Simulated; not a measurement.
Input file:

```
basis:
  gaussian: {orbitals: def2-SVPD}
crystal:
  periodic: [false, false, false]
  atoms:
    - {symbol: C, position_ang: [-0.665728, -1.302579, 1.594704]}
    - {symbol: O, position_ang: [2.100335, 0.900874, -1.767336]}
    - {symbol: O, position_ang: [-1.019269, 0.146334, -1.777357]}
    - {symbol: O, position_ang: [0.052050, 2.226499, 0.289494]}
    - {symbol: S, position_ang: [0.990131, -1.180011, 0.821313]}
    - {symbol: Zr, position_ang: [0.505716, 0.668667, -0.734187]}
    - {symbol: H, position_ang: [-1.476482, -1.108696, 0.875633]}
    - {symbol: H, position_ang: [-0.789481, -2.327628, 1.971035]}
    - {symbol: H, position_ang: [-0.755663, -0.604749, 2.439046]}
    - {symbol: H, position_ang: [2.834773, 1.128351, -2.335186]}
    - {symbol: H, position_ang: [-1.722842, -0.063010, -2.388544]}
    - {symbol: H, position_ang: [-0.145763, 3.025386, 0.773953]}
total_charge: 0
output: {forces: true, orbitals: {seedname: orbitals}}
hamiltonian: {xc: pbe0}
```

Run with:

```sh
dft run input.yaml --threads 2 --pin off --max-ram 6090MiB --events-out events.jsonl --progress --plain --runs-dir runs
```

Geometry: PBE0-D4/def2-SVP; core potentials replace the inner electrons of Zr.

Level of theory: isolated molecule in a Gaussian basis; Kohn-Sham density functional theory, functional PBE0.

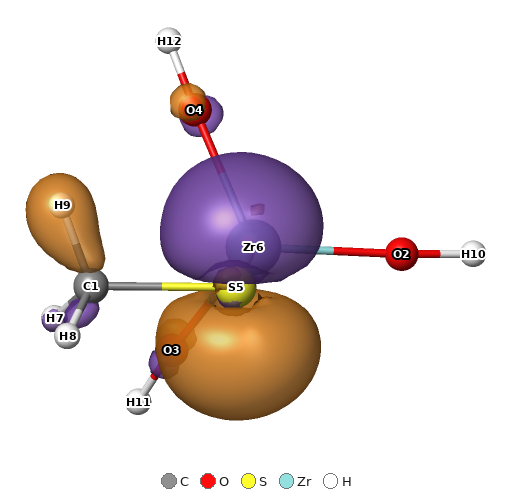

CH$_{6}$O$_{3}$SZr. One frontier orbital at ±0.15 Å⁻³ᐟ² (orange and purple are the two phases), seen at an oblique angle.

> Which orbital is it: HOMO or LUMO?

The HOMO, at −6.47 eV. It lies mainly on S5 (about 75 %) and Zr6 (about 10 %); largely a lone pair of S5.

The run behind this (12 atoms in its input) took 11 s of wall time on 2 threads of Arm Neoverse V1. The host was shared with other jobs. The program was a development build.
